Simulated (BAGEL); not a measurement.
**B3LYP/6-31G(d) (density fitting with qzvpp-jkfit, spherical functions) run of C3O2 (carbon suboxide)**

Aim: the energy change on altering one bond length of C3O2 (carbon suboxide) at B3LYP/6-31G* (density fitting with qzvpp-jkfit, spherical functions), from 2 runs. 

The calculation is run with BAGEL 1.2.2.

3 further runs of the same task are left out: 3 set aside as unsound or not needed.

## (1) Starting point

C3O2 has 5 atoms, charge 0, and is taken as a singlet. As SMILES, `O=C=C=C=O`. Geometry: relaxed at PBE0-D4/def2-TZVP.

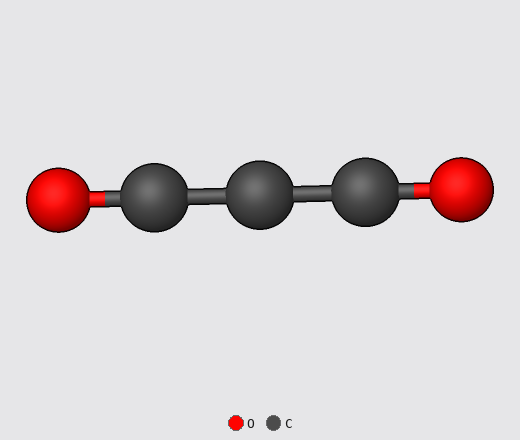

Viewed from a chosen angle; oxygen red, carbon dark grey.

## (2) The energy at B3LYP/6-31G(d) (density fitting with qzvpp-jkfit, spherical functions)

job.json

```json
{ "bagel": [

{
  "title": "molecule",
  "basis": "6-31gs.json",
  "df_basis": "qzvpp-jkfit",
  "angstrom": "true",
  "geometry": [
    { "atom": "O", "xyz": [    0.309400,   -2.066800,    1.252900 ] },
    { "atom": "C", "xyz": [    0.166300,   -1.090000,    0.652600 ] },
    { "atom": "C", "xyz": [    0.008600,   -0.014800,   -0.008100 ] },
    { "atom": "C", "xyz": [   -0.146600,    1.060500,   -0.669200 ] },
    { "atom": "O", "xyz": [   -0.287900,    2.037500,   -1.269700 ] }
  ]
},
{
  "title": "ks",
  "xc_func": "b3lyp"
},
{
  "title": "print",
  "file": "orbitals.molden",
  "orbitals": "true"
}

]}
```

The basis set 6-31G* is read from a file made from the Basis Set Exchange's data (not shown).

Started as:

```bash
$ BAGEL_NUM_THREADS=1 BAGEL job.json > job.out
```

Standard output:

```text
* using 1 threads per process

  ===============================================================
  ===============================================================

  *** Geometry ***

  { "atom" : "O", "xyz" : [      0.584681,     -3.905686,      2.367638 ] },
  { "atom" : "C", "xyz" : [      0.314261,     -2.059801,      1.233235 ] },
  { "atom" : "C", "xyz" : [      0.016252,     -0.027968,     -0.015307 ] },
  { "atom" : "C", "xyz" : [     -0.277034,      2.004055,     -1.264605 ] },
  { "atom" : "O", "xyz" : [     -0.544052,      3.850317,     -2.399385 ] },

  Number of auxiliary basis functions:      379

  Since a DF basis is specified, we compute 2- and 3-index integrals:
    o Being stored without compression. Storage requirement is 0.015 GB

  Number of basis functions:       70
  Number of electrons      :       34

    * METHOD: MOLECULE                             0.13

  *** Kohn-Sham DFT ***

    * Removing 7745 points whose weight is below 1.00e-10
    * Grid points: 66785

  === Nuclear Repulsion ===
   123.0551228106

       - DIIS with orbital gradients will be used.

  === KS iteration (b3lyp / 6-31gs.json) ===
      0       -243.53249791          0.12739809           0.18
      1       -224.53941757          0.24670634           0.17
      2       -224.21552731          0.16865409           0.18
      3       -238.48006124          0.21524914           0.18
      4       -258.90497770          0.13720138           0.18
      5       -253.64332590          0.18549320           0.18
      6       -259.09093811          0.13838481           0.19
      7       -252.66172277          0.19539102           0.17
      8       -259.90438533          0.11445713           0.17
      9       -264.27564839          0.04023334           0.18
     10       -264.69751677          0.00711054           0.18
     11       -264.70733603          0.00476429           0.19
     12       -264.71241096          0.00212608           0.18
     13       -264.71336324          0.00134922           0.17
     14       -264.71403121          0.00008109           0.18
     15       -264.71403310          0.00001531           0.18
     16       -264.71403302          0.00002340           0.18
     17       -264.71403315          0.00000263           0.18
     18       -264.71403315          0.00000032           0.18
     19       -264.71403315          0.00000009           0.18
     20       -264.71403315          0.00000011           0.18
     21       -264.71403315          0.00000001           0.18
     22       -264.71403315          0.00000002           0.18
     23       -264.71403315          0.00000000           0.17
    * SCF iteration converged.

    * Permanent dipole moment:
           (   -0.000184,     0.000225,    -0.000029) a.u.

    * METHOD: KS                                   4.59

    * METHOD: PRINT                                0.01

  ===============================================================
```

Run time: 5.1 s. Hardware: 1 thread of Arm Neoverse V1, shared host; peak memory 0.24 GiB.

## (3) The distorted shape

input.json

```json
{ "bagel": [

{
  "title": "molecule",
  "basis": "6-31gs.json",
  "df_basis": "qzvpp-jkfit",
  "angstrom": true,
  "geometry": [
    { "atom": "O", "xyz": [       0.423875,      -2.848205,       1.733119 ] },
    { "atom": "C", "xyz": [       0.166300,      -1.090000,       0.652600 ] },
    { "atom": "C", "xyz": [       0.008600,      -0.014800,      -0.008100 ] },
    { "atom": "C", "xyz": [      -0.146600,       1.060500,      -0.669200 ] },
    { "atom": "O", "xyz": [      -0.287900,       2.037500,      -1.269700 ] }
  ]
},

{ "title": "ks", "xc_func": "b3lyp", "charge": 0 },

{ "title": "print", "file": "orbitals.molden", "orbitals": true }

]}
```

The basis set 6-31G* is read from a file made from the Basis Set Exchange's data (not shown).

Started as:

```bash
$ BAGEL_NUM_THREADS=1 BAGEL input.json > input.out
```

Standard output:

```text
* using 1 threads per process

  ===============================================================
  ===============================================================

  *** Geometry ***

  { "atom" : "O", "xyz" : [      0.801008,     -5.382327,      3.275120 ] },
  { "atom" : "C", "xyz" : [      0.314261,     -2.059801,      1.233235 ] },
  { "atom" : "C", "xyz" : [      0.016252,     -0.027968,     -0.015307 ] },
  { "atom" : "C", "xyz" : [     -0.277034,      2.004055,     -1.264605 ] },
  { "atom" : "O", "xyz" : [     -0.544052,      3.850317,     -2.399385 ] },

  Number of auxiliary basis functions:      379

  Since a DF basis is specified, we compute 2- and 3-index integrals:
    o Being stored without compression. Storage requirement is 0.015 GB

  Number of basis functions:       70
  Number of electrons      :       34

    * METHOD: MOLECULE                             0.13

  *** Kohn-Sham DFT ***

    * Removing 6916 points whose weight is below 1.00e-10
    * Grid points: 67614

  === Nuclear Repulsion ===
   107.9099364730

       - DIIS with orbital gradients will be used.

  === KS iteration (b3lyp / 6-31gs.json) ===
      0       -212.98980900          0.15545499           0.17
      1       -143.34575589          0.19860485           0.16
      2       -211.05655073          0.19886936           0.16
      3       -241.45607470          0.12885132           0.16
      4       -255.84961808          0.11816373           0.16
      5       -252.53034743          0.14357742           0.16
      6       -261.93181560          0.05357044           0.16
      7       -263.51658944          0.05337370           0.16
      8       -260.28824004          0.09693762           0.16
      9       -258.06996383          0.06957585           0.16
     10       -263.90217807          0.03701444           0.16
     11       -264.21738573          0.02152389           0.17
     12       -264.01720038          0.03107386           0.16
     13       -264.00838635          0.03155922           0.16
     14       -264.20085121          0.02505283           0.16
     15       -264.33723483          0.01493312           0.16
     16       -264.42217885          0.00441279           0.16
     17       -264.42707953          0.00347062           0.16
     18       -264.42995061          0.00189825           0.16
     19       -264.42993109          0.00169656           0.17
     20       -264.43084147          0.00030749           0.16
     21       -264.43087135          0.00004994           0.17
     22       -264.43087251          0.00001657           0.16
     23       -264.43087262          0.00001038           0.16
     24       -264.43087265          0.00000898           0.16
     25       -264.43087267          0.00000294           0.16
     26       -264.43087268          0.00000178           0.16
     27       -264.43087268          0.00000180           0.16
     28       -264.43087268          0.00000098           0.17
     29       -264.43087268          0.00000018           0.16
     30       -264.43087268          0.00000012           0.16
     31       -264.43087268          0.00000003           0.16
     32       -264.43087268          0.00000003           0.16
     33       -264.43087268          0.00000001           0.16
     34       -264.43087268          0.00000001           0.16
    * SCF iteration converged.

    * Permanent dipole moment:
           (    0.225927,    -1.546739,     0.950673) a.u.

    * METHOD: KS                                   5.95

    * METHOD: PRINT                                0.01

  ===============================================================
```

Run time: 6.3 s. Hardware: 1 thread of Arm Neoverse V1, shared host; peak memory 0.24 GiB.

## (4) Results

At B3LYP/6-31G* (density fitting with qzvpp-jkfit, spherical functions):

```
                                                         quantity          value
                                        first shape: total energy  -264.71403 Eh
                                       first shape: dipole moment         0.00 D
                                         first shape: HOMO energy       -7.84 eV
                                         first shape: LUMO energy       -1.65 eV
                                       first shape: HOMO–LUMO gap        6.19 eV
                                    distorted shape: total energy  -264.43087 Eh
                                   distorted shape: dipole moment         4.65 D
                                     distorted shape: HOMO energy       -7.10 eV
                                     distorted shape: LUMO energy       -3.83 eV
                                   distorted shape: HOMO–LUMO gap        3.27 eV
energy change with the O1–C2 bond stretched from 1.155 to 2.080 Å       7.705 eV
```

What this shows: One bond (distorted shape) is far stretched, which a spin-restricted single reference describes badly; a broken-symmetry solution may lie lower. With the O1–C2 bond stretched from 1.155 to 2.080 Å the energy rises by 7.71 eV (743 kJ/mol). The first shape isn't relaxed at this level, so the change isn't measured from a minimum. A restricted reference can't describe the breaking bond well at this length.
